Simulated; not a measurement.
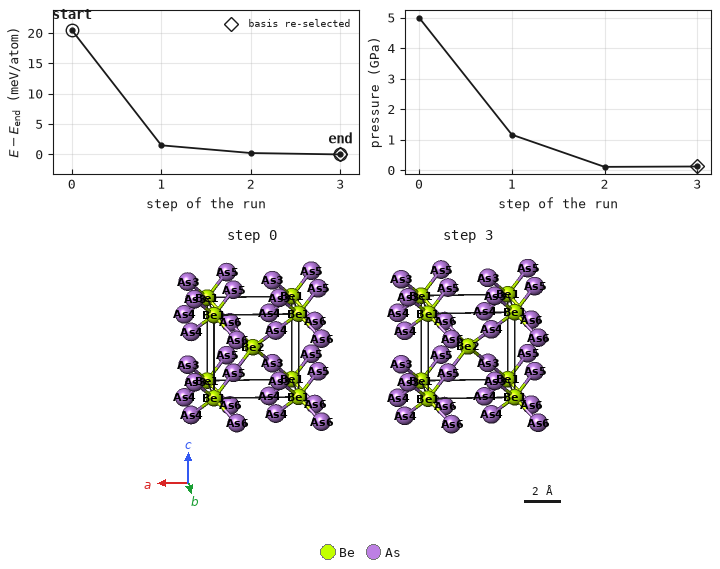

First and last geometry of a relaxation of crystalline BeAs2 (built on the cuprite_224 type) (coarse preliminary run), with the history of the run. The picture is a ball-and-stick view of the cell of the calculation, seen from a free direction.

Case: cuprite type (Pn-3m, No. 224).

Level of theory: DFT PBE, scalar-relativistic, plane waves, PAW. Set-up: plane-wave cutoff 420 eV; k-point mesh 4 × 4 × 4; occupations gaussian; smearing width 0.1 eV; no spin polarisation; cell and atoms relaxed; force threshold 0.04 eV/Å; at most 70 steps.

> Read the history and describe the run.

It converged. No atom moves by more than 0.005 Å relative to the cell. Cell: a = b = c 4.808 → 4.922 Å (+2.4 %). Volume +7.3 %. Near-neighbour distances that change, for instance: Be1–As3 2.082 → 2.131 Å. The space group stays Pn-3m (No. 224). After 2 accepted moves (3 points after the start) the energy has fallen by 20.5 meV per atom. All forces vanish by symmetry, so only the cell relaxes. The pressure goes from 5.00 to 0.12 GPa. At 1 point the geometry stayed and the basis and grid were re-selected for the new cell (energy shift of 0.2 meV per atom at most each time). Cost: 14 s on 1 thread of Arm Neoverse V1, with other jobs on the host, peak memory 0.37 GiB.
